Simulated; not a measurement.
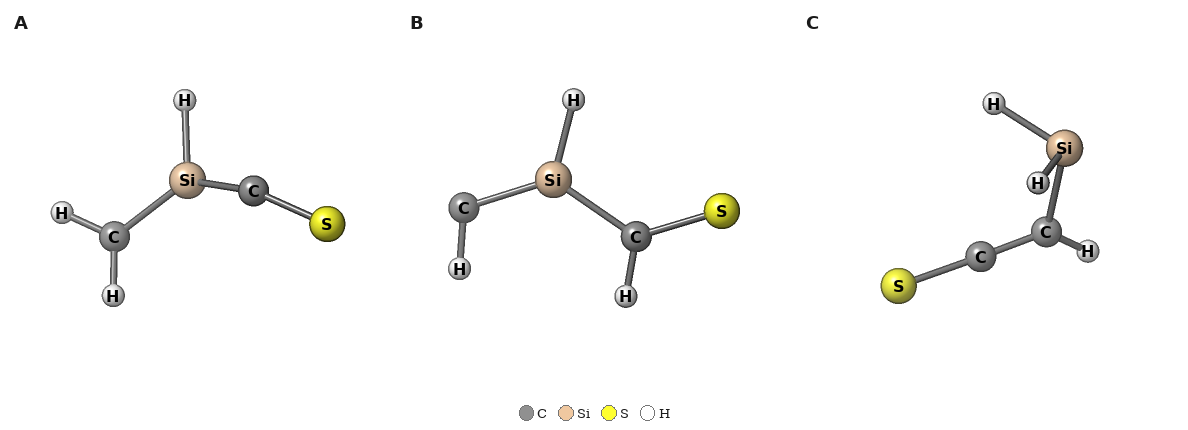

3 stationary structures of one formula. The species has charge −1 and is a spin singlet. Geometries: PBE0-D4/def2-TZVPD. Electronic energies: RHF-CCSD(T) (frozen core)/def2-TZVPPD, without zero-point energy. No frequency run is at hand to confirm each as a minimum. Each is one conformer, not always the lowest.

Which is lowest in energy, and by how much?

C is lowest (Cs); A lies 28.0 kcal/mol above it (C1), B lies 36.8 kcal/mol above it (Cs).

Cost: 3 timed runs behind this (CCSD(T)/def2-TZVPPD; inputs of 7 atoms) needed 1.9 to 2.3 min of wall time each, on 2 threads of Arm Neoverse V1. The hosts were shared, and the program was a development build.
